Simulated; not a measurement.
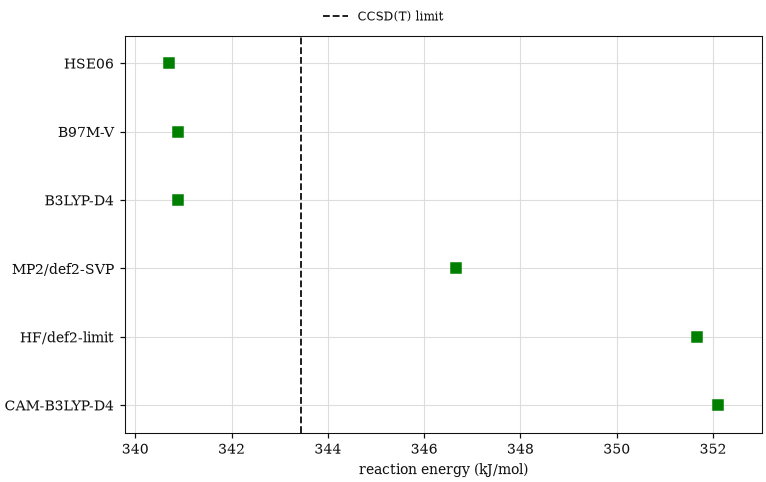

Electronic reaction energy of CH₇AlOSi ([CH3][AlH][O][SiH3]) → CH₅AlO ([CH3][AlH][OH]) + SiH₂ ([SiH2]) [singlet] (SMILES in brackets) at several levels (functionals in def2-TZVPP unless a basis is named), isolated molecules at PBE0-D4 triple-zeta geometries, minima by their frequencies, no zero-point or thermal terms. The line is frozen-core CCSD(T) at the basis limit (MP2 extrapolated from triple and quadruple zeta, plus CCSD(T) less MP2 in a smaller set). No dispersion term is added to HSE06. The distance of MP2/def2-SVP to the limit includes basis error. The limit lies 6.1 kJ/mol from CCSD(T)/def2-TZVPP, so the line itself is uncertain by a part of that.

What range do the values span, the line included?

From 340.7 kJ/mol (HSE06) to 352.1 kJ/mol (CAM-B3LYP-D4).

Which level comes closest to the line (CCSD(T) limit), and which misses most?

Closest B3LYP-D4 (340.9 kJ/mol) and B97M-V (340.9 kJ/mol), against 343.4 kJ/mol; farthest CAM-B3LYP-D4 (352.1 kJ/mol).

Known limits of this run: one conformer of each flexible molecule.
